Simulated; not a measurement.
# Infrared spectrum of BaO from first principles

A single layer of BaO with a square cell, 2.8 Å from its lowest to its highest nuclei, a = 3.772 Å in the plane. Zone-centre modes computed with PBEsol by linear response. Each line is drawn with a width of 8 cm⁻¹, chosen for the plot; the lines are those of transverse modes.

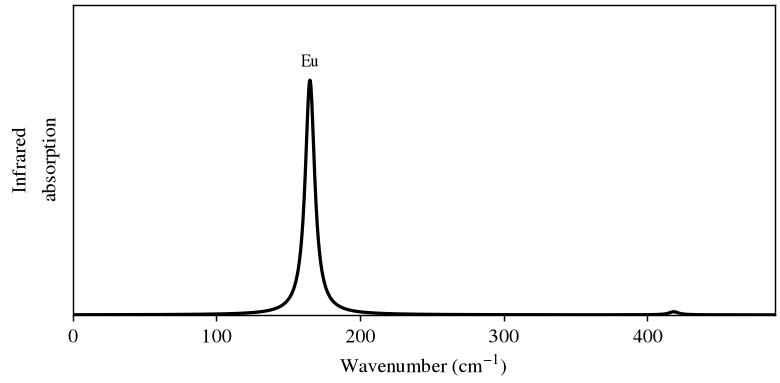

The primitive cell has four atoms, so there are 9 optical modes at the zone centre; they fall on six frequencies. In the infrared spectrum the Eu mode at 165.2 cm⁻¹ stands out. Away from the zone centre this structure has imaginary frequencies with PBEsol, so it isn't stable at this level.

Cost of the run (DFPT phonons, PBEsol, BaO, 4 atoms, k-mesh 8×8×1, cutoff 420 eV): 35 s of wall time on 8 threads of Intel Xeon Platinum 8488C (Sapphire Rapids), shared host.
